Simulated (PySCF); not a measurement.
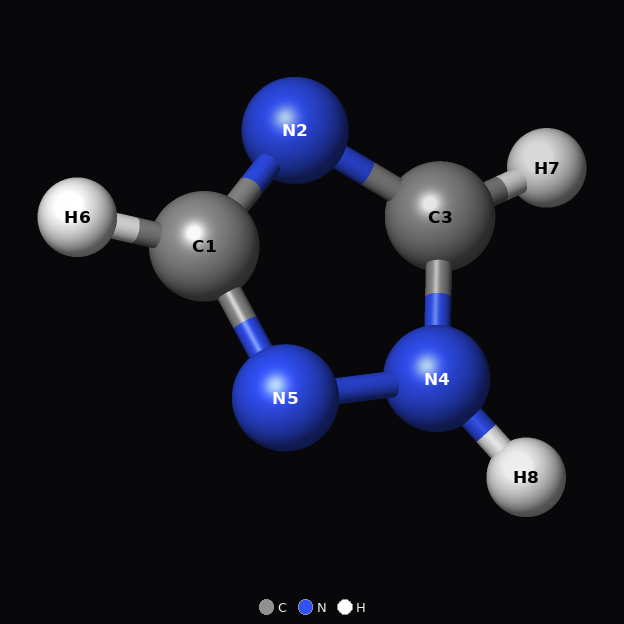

The geometry was computed by an optimisation with GFN2-xTB. No frequency run is at hand to confirm it as a minimum. Level of theory: delta-SCF UKS SCAN, pcX-2 on the ionised atom, pcseg-1 elsewhere, spin-free X2C (PySCF 2.14.0).

Give the core-electron binding energies (to vacuum) of C1 1s, N2 1s, C3 1s, N4 1s, N5 1s.

```json
{"atom": "C1", "level": "1s", "binding energy (eV)": "292.1"}
{"atom": "N2", "level": "1s", "binding energy (eV)": "405.0"}
{"atom": "C3", "level": "1s", "binding energy (eV)": "292.7"}
{"atom": "N4", "level": "1s", "binding energy (eV)": "407.7"}
{"atom": "N5", "level": "1s", "binding energy (eV)": "405.8"}
```

The PySCF run behind this (8 atoms in its input) took 16 s on one thread (processor not recorded).
